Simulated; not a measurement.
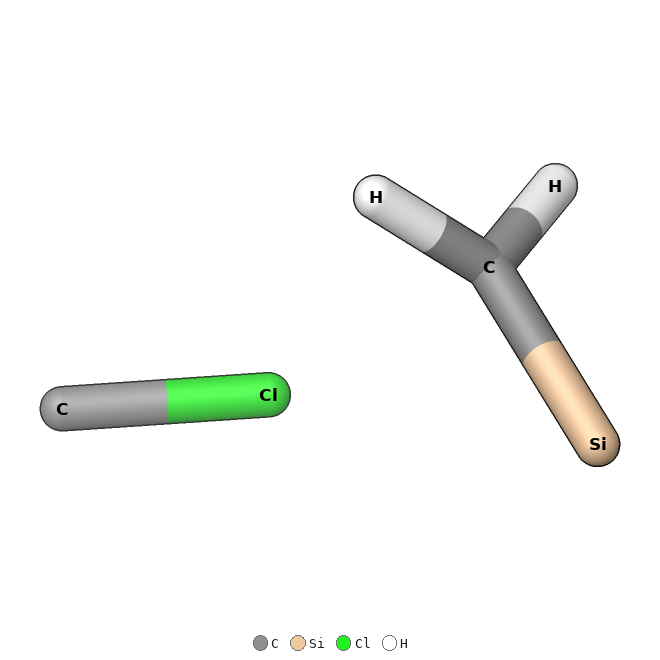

Charge +1, singlet. The geometry was computed by an optimisation with PBE0-D4/def2-TZVP. No frequency run is at hand to confirm it as a minimum. Properties computed with RKS PBE0-D4/def2-TZVPP.

What is the HOMO–LUMO gap?

2.64 eV.

Give the HOMO energy (Kohn–Sham orbital) at this level.

−11.84 eV.

Timing: the PBE0-D4/def2-TZVPP run behind this (6 atoms in its input) took 3.1 s on 2 threads of Arm Neoverse V2. The host was shared, and the program was a development build.
